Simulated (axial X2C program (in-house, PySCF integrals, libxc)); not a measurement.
# Relativistic diatomic calculation, with input and output: TlZr

- system: TlZr. The reference is closed-shell TlZr⁺; the roots are the vertical energy changes on adding an electron to it, which gives states of TlZr. The distance is the PBE0 minimum at charge 0.
- method: EOM-EA-CCSD, two-component X2C with atomic mean-field Coulomb and Gaunt terms, Tl dyall-acv3z, Zr dyall-acv3z (cores contracted) (axial X2C program (in-house, PySCF integrals, libxc))

### Input file
```
{"zs": [81, 40], "q": 0, "bas": ["dyall-acv3z", "dyall-acv3z"], "r0": 2.98, "eom": "ea", "thr": -1.0, "nmax": 92, "grid": [1, 0.96, 1.045, 0.92, 1.09, 1.15]}
```

The line is the task of a batch: nuclear charges, charge, bases, a first guess of the distance and further settings. This report covers the levels named above. The log is that of the reference distance 2.821 Å.

Hardware: 1 thread of Intel Xeon (Sapphire Rapids), 64 GiB of memory available, shared host.

Launched within a batch (the task file carries these settings):
```bash
python <driver script> task.json out
```

### The program's output
```
two-component X2C + atomic mean field  HF
basis functions 348  fitting functions 1704  grid points 5805
iter        total energy     max residual
   1     -23842.980919344     7.19e-01
   2     -23843.030455543     1.00e-02
   3     -23843.033194416     8.75e-03
   4     -23843.034348034     1.69e-03
   5     -23843.035202283     1.36e-03
   6     -23843.036002787     1.02e-03
   7     -23843.036562731     8.22e-04
   8     -23843.036864046     8.42e-04
   9     -23843.037082983     7.77e-04
  10     -23843.037279852     6.83e-04
  11     -23843.037471406     5.27e-04
  12     -23843.037586362     3.61e-04
  13     -23843.037622532     3.14e-04
  14     -23843.037659643     2.63e-04
  15     -23843.037724787     1.86e-04
  16     -23843.037781289     5.24e-05
  17     -23843.037783271     3.53e-05
  18     -23843.037784523     2.70e-05
  19     -23843.037785059     1.76e-05
  20     -23843.037785291     8.07e-06
  21     -23843.037785328     2.37e-06
  22     -23843.037785335     1.06e-06
  23     -23843.037785337     4.55e-07
converged
one-electron -33863.07824366  Coulomb 9926.79278108  exact exchange -493.60362477  xc functional 0.00000000  nuclear repulsion 607.77531492  atomic mean-field constant -20.92401291
correlated 16  virtual 436  natural virtual 88  E(MP2) -0.524200866  MP2 remainder -0.135449679
iter   CCSD correlation   residual
   1     -0.361880489   1.89e-01
   2     -0.377417377   1.15e-01
   3     -0.382831758   8.21e-02
   4     -0.385119013   5.32e-02
   5     -0.387644895   3.35e-02
   6     -0.388400743   1.99e-02
   7     -0.388711205   1.25e-02
   8     -0.388999491   9.03e-03
   9     -0.388899671   6.64e-03
  10     -0.389023259   4.67e-03
  11     -0.389010322   3.28e-03
  12     -0.389051042   2.50e-03
  13     -0.389061039   2.03e-03
  14     -0.389045291   1.71e-03
  15     -0.389049914   1.42e-03
  16     -0.389053658   1.17e-03
  17     -0.389049017   9.30e-04
  18     -0.389056214   7.46e-04
  19     -0.389051174   6.06e-04
  20     -0.389050091   5.01e-04
  21     -0.389050182   4.09e-04
  22     -0.389049130   3.27e-04
  23     -0.389049296   2.38e-04
  24     -0.389049941   1.63e-04
  25     -0.389049209   1.18e-04
  26     -0.389049585   8.91e-05
  27     -0.389049371   7.08e-05
  28     -0.389048956   5.67e-05
  29     -0.389048656   4.57e-05
  30     -0.389048155   3.72e-05
  31     -0.389047752   3.00e-05
  32     -0.389047702   2.32e-05
  33     -0.389047604   1.77e-05
  34     -0.389047719   1.35e-05
  35     -0.389047802   9.83e-06
  36     -0.389047880   7.47e-06
  37     -0.389047965   5.90e-06
  38     -0.389048036   4.85e-06
  39     -0.389048108   4.12e-06
  40     -0.389048180   3.40e-06
  41     -0.389048205   2.80e-06
  42     -0.389048222   2.38e-06
(T) -0.01383369629166936  T1 0.0550  D1 0.1128  max T2 0.139
EOM-EA-CCSD roots
2*Omega      energy/Eh   energy/eV  one-particle weight
    1      -0.20529141     -5.5863      0.899
    1      -0.18697666     -5.0879      0.840
    1      -0.15772072     -4.2918      0.792
    1      -0.15081049     -4.1038      0.690
    1      -0.14819951     -4.0327      0.044
    3      -0.17960417     -4.8873      0.845
    3      -0.15710264     -4.2750      0.408
    3      -0.15491207     -4.2154      0.068
    3      -0.14381392     -3.9134      0.008
    5      -0.17081766     -4.6482      0.751
    5      -0.13862614     -3.7722      0.004
    7      -0.13873224     -3.7751      0.000
```

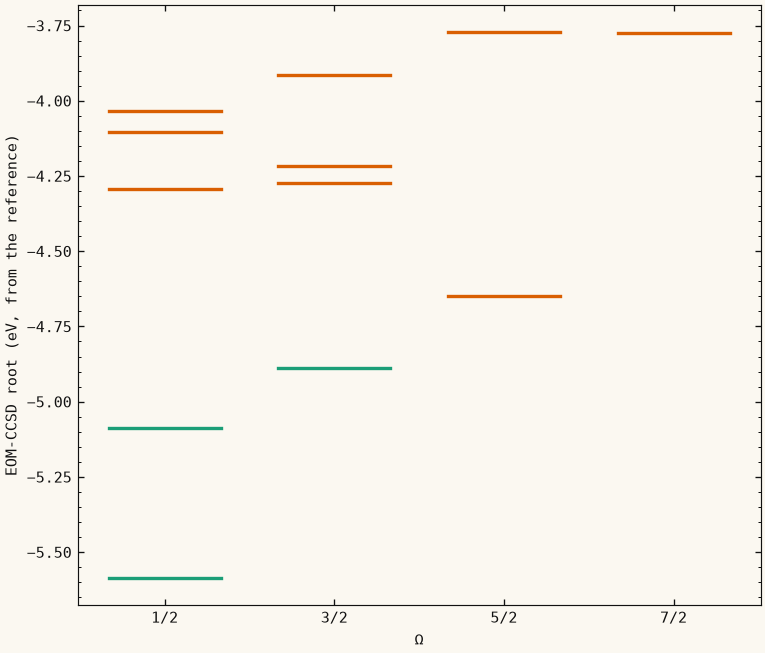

EOM-CCSD roots by Ω at 2.82 Å; roots whose one-particle weight is under 0.8 have the second colour. The lowest has Ω = 1/2 and lies at −5.586 eV, with one-particle weight 0.90. 9 of the 12 roots are less well described at this level.

### Key numbers

- outcome: converged
- HF energy of the reference TlZr⁺: −23843.03779 hartree
- MP2 energy of the reference TlZr⁺: −23843.56199 hartree
- CCSD energy of the reference TlZr⁺ (with the MP2 share of the virtual spinors left out of the coupled-cluster step): −23843.56228 hartree
- CCSD(T) energy of the reference TlZr⁺: −23843.57612 hartree
- T1 diagnostic (spinor form; for a closed shell √2 times the usual value): 0.055
- wall time: 62 s
- peak memory: 1.1 GiB
